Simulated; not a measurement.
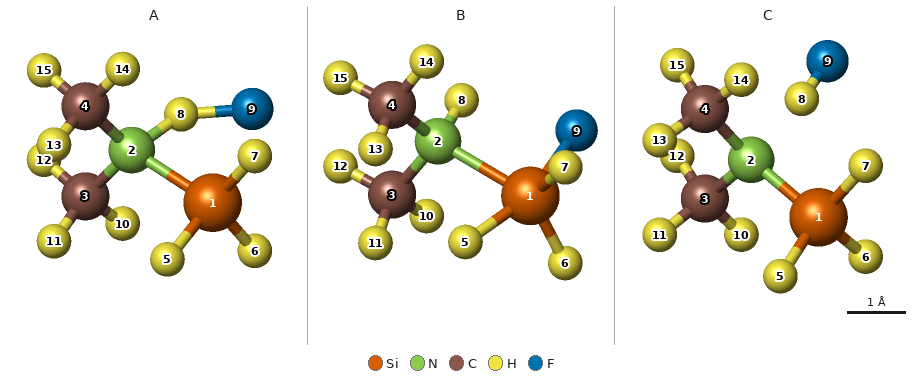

Three geometries of C2H10FNSi: a saddle point and the two relaxed ends that it joins, in shuffled order. A ball-and-stick model, seen from a free direction. Sticks join atoms that are closer than about 1.2 times the sum of their covalent radii (a little more with hydrogen).

Stationary points at PBE0-D4/def2-TZVP, single-point energies with PBE0-D4, B3LYP-D4, PBE-D4 (def2-TZVPP where no basis is named). The energies are electronic, without zero-point or thermal terms, and both ends are the relaxed geometries reached downhill from the saddle, with any fragments still in contact.

**Which frame is the transition state, what reaction does it lead through, and what barrier is to be expected?**

Frame A is the saddle point. Counted by bonded pieces, C holds C₂H₉NSi + HF and B holds C₂H₁₀FNSi. From C over the saddle to B, bonds form: Si1–F9 (3.55 → 2.23 → 1.69 Å), N2–H8 (1.64 → 1.18 → 1.02 Å). A bond breaks: H8–F9 (0.96 → 1.24 → 2.11 Å). Bonds that stay but change much: Si1–N2 (1.75 → 1.84 → 2.03 Å). The saddle has one imaginary mode, 543i cm⁻¹. The end B keeps a soft imaginary mode of 100i cm⁻¹, so it isn't quite a minimum. With PBE0-D4 the barrier is 50.1 kJ/mol from C and 69.1 kJ/mol from B, and B lies 19.0 kJ/mol below C.

| level | barrier from C (kJ/mol) | barrier from B (kJ/mol) | B less C (kJ/mol) |
| --- | --- | --- | --- |
| PBE0-D4 | 50.1 | 69.1 | −19.0 |
| B3LYP-D4 | 54.4 | 69.0 | −14.6 |
| PBE-D4 | 41.0 | 57.6 | −16.6 |

Wall time of the runs with 15 atoms in the input: PBE-D4/def2-TZVPP (3 runs), 1.4 to 2.4 s each; B3LYP-D4/def2-TZVPP (3 runs), 1.7 to 3.2 s each; PBE0-D4/def2-TZVPP (3 runs), 2 to 4.2 s each; PBE0-D4/def2-TZVP vibrational analysis (3 runs), 2.1 to 2.3 min each. They ran on 8 threads of AMD EPYC 7B13. This isn't a like-for-like benchmark. The hosts were shared with other jobs. The program was a development build.
